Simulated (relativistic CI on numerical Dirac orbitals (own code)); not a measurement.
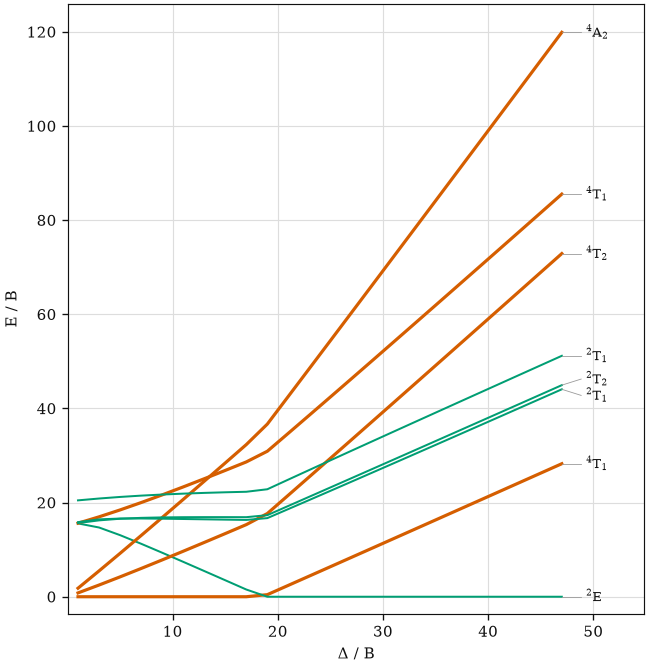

Energies of the terms of d⁷ in an octahedral field as Δ is swept, with B = 410 cm⁻¹, C = 1,540 cm⁻¹. Parametric ligand-field model of a d shell (Racah B and C, crystal field, no spin-orbit coupling), computed by exact diagonalisation. Parity subscripts are left off.

Where does the ground state change, and which bands are spin-allowed?

The ground state changes: ⁴T₁ from Δ/B = 1.00, then ²E from Δ/B = 19.0. This is a change of spin, from S = 1.5 to S = 0.5, between Δ/B = 17.0 and Δ/B = 19.0. At Δ/B = 45.0 the lowest spin-allowed transitions from ²E go to ²T₁ at 17,300 cm⁻¹ (579 nm), ²T₂ at 17,600 cm⁻¹ (568 nm) and ²T₁ at 20,200 cm⁻¹ (496 nm).
